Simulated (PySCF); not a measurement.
System: C$_{6}$H$_{10}$Cl$_{2}$O.

```xyz
19

Cl   -3.1215    0.2618    0.8541
C    -1.5982    0.2998   -0.1059
C    -1.0576   -1.1441   -0.1811
C     0.4380   -1.3804    0.0637
C     1.3130   -0.3405   -0.6238
Cl    2.8878   -1.0357   -1.1060
C     1.5656    0.8237    0.3422
O     0.4463    1.0660    1.1540
C    -0.7064    1.4404    0.4538
H    -1.9303    0.6097   -1.0998
H    -1.5969   -1.7531    0.5455
H    -1.3088   -1.5301   -1.1716
H     0.6778   -2.3758   -0.3126
H     0.6521   -1.3629    1.1331
H     0.8480    0.0024   -1.5516
H     1.8523    1.7295   -0.2118
H     2.3697    0.5630    1.0344
H    -0.4310    2.1023   -0.3801
H    -1.2999    2.0238    1.1636
```

Geometry: GFN2-xTB.

Computed with PBE/pcSseg-1, SCF density, in a tetrahydrofuran solvent model, non-relativistic (PySCF).

Predict the electron density and electron localisation function between the atoms.

Answer. C–C (1.55 Å): ρ at the midpoint is about 1.6 e/Å³; the ELF peaks at about 0.95 between the atoms; a shared electron pair.
C–Cl (1.79 Å): ρ is about 1.3 e/Å³ halfway; the ELF peaks at about 0.85 between the atoms; a covalent bond.
C–H (1.09 Å): ρ at the midpoint is about 2 e/Å³; the ELF climbs to about 1 towards the hydrogen, as it does in any bond to H: a covalent bond by its length.

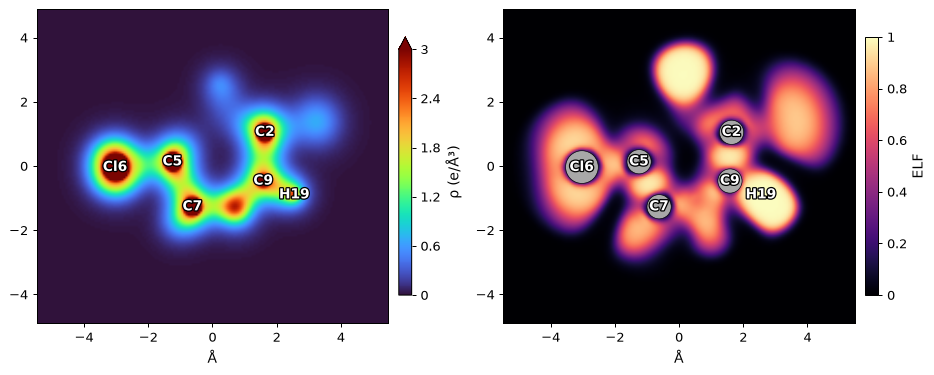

Computed electron density and electron localisation function on the plane of atoms Cl6, C5 and C7, in this order. Grey discs cover the atomic cores in the ELF map. 

Time and hardware: the PBE/pcSseg-1 NMR shielding run behind this (19 atoms in its input) took 69 s on one thread of Arm Neoverse N1, with a peak memory of 0.89 GiB. The host was shared, so the time is rough.
